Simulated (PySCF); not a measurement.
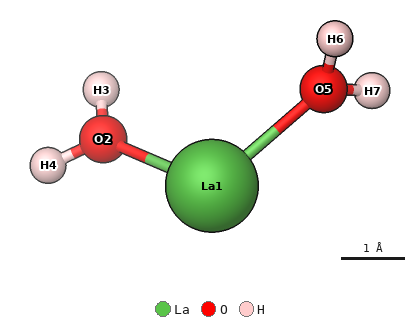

The structure as given in the input (ball-and-stick view, seen at a tilt; atoms are numbered from 1 in the order of the input). Sticks mark near contacts. Bond lengths as drawn: H–O 0.99 Å and La–O 2.38 to 2.39 Å.

# LaH4O2 (charge +3): single-point calculation

System: LaH4O2, charge +3.
Method: RKS B3LYP, La def2-SVP with ECP46, O def2-SVP, H def2-SVP; non-relativistic Hamiltonian with a scalar-relativistic core potential; density fitting (PySCF 2.14.0).

It belongs to a series of runs on one base structure; here: singlet excitations, Tamm-Dancoff B3LYP.

**Input file**
```python
mol = gto.M(atom='''
La    -0.86967    -0.86967    -0.02272
O      0.10204     0.10169     1.92349
H      0.80199     0.80163     1.99449
H     -0.10285    -0.10337     2.87369
O      0.15534     0.15569    -1.91866
H      0.95700    -0.13999    -2.42525
H     -0.14042     0.95744    -2.42505''',
    basis={'La': 'def2-SVP', 'O': 'def2-SVP', 'H': 'def2-SVP'},
    ecp={'La': 'def2-SVP'},
    charge=3, spin=0)
mf = dft.RKS(mol, xc='B3LYP')
mf.grids.atom_grid = (50, 194)  # f atoms: at least (60, 302), unpruned
mf = mf.density_fit()  # La def2-universal-JKFIT, O def2-universal-JKFIT, H def2-universal-JKFIT
mf.conv_tol = 1e-08; mf.max_cycle = 55
mf.kernel(dm0)
```

The script is an equivalent of the set-up of the self-consistent field. The run itself was carried out by a driver, which started from the orbitals of the step before it where there was one and computed the further properties.

Run on 2 threads of Arm Neoverse V1, 24 GiB of memory available, shared host.

Launched with:
```bash
OMP_NUM_THREADS=2 python <driver script>
```

**Log**
```
init E= -183.18773691883
  HOMO = -0.931889661528844  LUMO = -0.674916550829225  gap/eV = 6.99259
cycle= 1 E= -183.187736919245  delta_E= -4.15e-10  |g|= 2.86e-05  |ddm|= 0.000108
  HOMO = -0.931878215233428  LUMO = -0.674917764692098  gap/eV = 6.99225
Extra cycle  E= -183.18773691897  delta_E= 2.75e-10  |g|= 4.81e-05  |ddm|= 4.59e-05
converged SCF energy = -183.18773691897
```

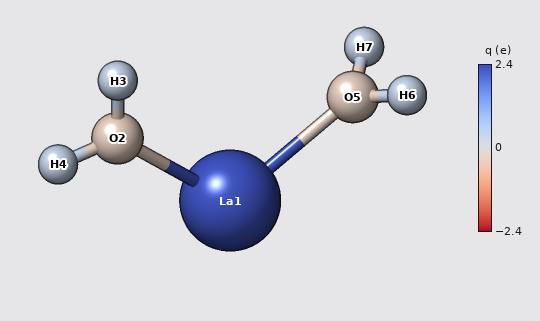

Mulliken charges, as the colour of each atom (ball-and-stick view, seen at a tilt; atoms are numbered from 1 in the order of the input). By element: La +2.26, O −0.29 and H +0.33 e.

**Summary**

- outcome: converged
- total energy: −183.187737 hartree
- HOMO: −25.36 eV
- LUMO: −18.37 eV
- wall time: 11 s (CPU time 22 s)
- peak memory: 2.5 GiB
